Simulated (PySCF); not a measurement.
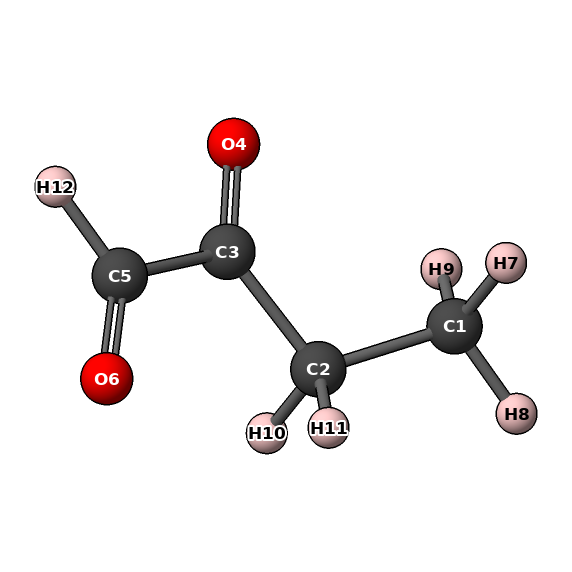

The questions are on isotropic NMR shieldings of the O atoms. Geometry: an image of a reaction path computed with GFN2-xTB, not a minimum. Properties computed with GIAO PBE0/pcSseg-1 NMR shielding, non-relativistic, gas phase (PySCF 2.14.0).

List the isotropic NMR shieldings of the O atoms.

| atom | σ (ppm) |
| --- | --- |
| O4 | −349.4 |
| O6 | −376.5 |

Timing: the PBE0/pcSseg-1 NMR shielding run behind this (12 atoms in its input) took 12 s on one thread of Intel Xeon Platinum 8375C, with a peak memory of 0.63 GiB. The host was shared with other jobs, which can slow a run.
